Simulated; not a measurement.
# Gate voltage at the highest density: 1T-NiCl2 monolayer

A layer charged from two gates alike needs a voltage that grows with the carrier density; the slope is e over the total capacitance.

Set-up. Plane waves with PAW datasets (the program's set soft_2), PBE-D3(BJ); isolated slab, charged sheets 6 Å from the outer atoms behind model barriers, atoms held, Fermi-Dirac smearing of 0.02585 eV. The voltage is that of the gates (their mean) against the layer's Fermi level, from the uncharged case, which has a gap of 1.17 eV.

| run | added electrons (10¹³ per cm²) | gate voltage (V) |
| --- | --- | --- |
| run 1 | 0.50 | 0.77 |
| run 2 | 2.00 | 1.52 |
| run 3 | 6.00 | ? |

Q: Estimate the withheld value from the rows shown.

Two rows fix a line: slope = (1.52 − 0.77) / (2.00 − 0.50) = 0.5000, intercept 0.5200. The capacitance is 1.602/0.5000 = 3.20 µF/cm², against 2.95 µF/cm² for plates 6 Å apart in vacuum on both sides; it is the larger, as where the added charge has its centre outside the outer atoms (not examined here). The intercept is mostly the shift of the Fermi level from inside the gap to the band edge. At 6.00 it gives 0.5000 × 6.00 + 0.5200 = 3.52 V, beyond the rows fitted. Rounding of the rows alone allows about ±0.032 V there; two rows can't show whether the line holds.

The run itself gives 3.43 V: a miss of −0.09 V, or 2.6 % of the value. The capacitance rises a little towards the highest density.

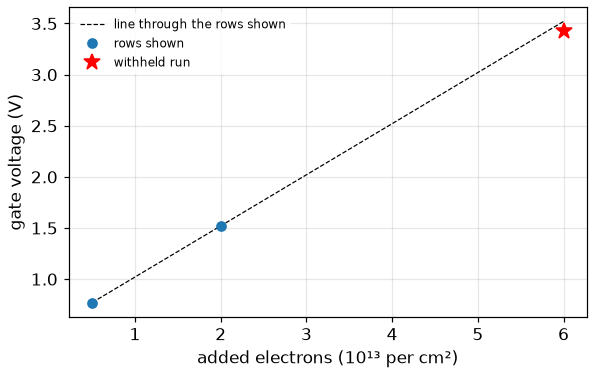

The fit and the withheld run.

Caveats: The gates are model sheets, not atoms, and low densities sample few k-points.

Wall times in the study that this comes from, which may hold more runs than are used here (PBE-D3(BJ), spin-polarised, NiCl2, 3 atoms, cutoff 420 eV), all on 8 threads of Arm Neoverse V2, shared host:

| run | charge | k-mesh | wall time |
| --- | --- | --- | --- |
| cell relaxation | 0 | 12×12×1 | 17 s |
| SCF, bands and DOS | 0 | 48×48×1 | 60 s |
| SCF | -0.00516 | 48×48×1 | 55 s |
| SCF | +0.00516 | 48×48×1 | 56 s |
| SCF | -0.020644 | 48×48×1 | 55 s |
| SCF | +0.020644 | 48×48×1 | 54 s |
| SCF, bands and DOS | -0.06193 | 48×48×1 | 55 s |
| SCF, bands and DOS | +0.06193 | 48×48×1 | 64 s |
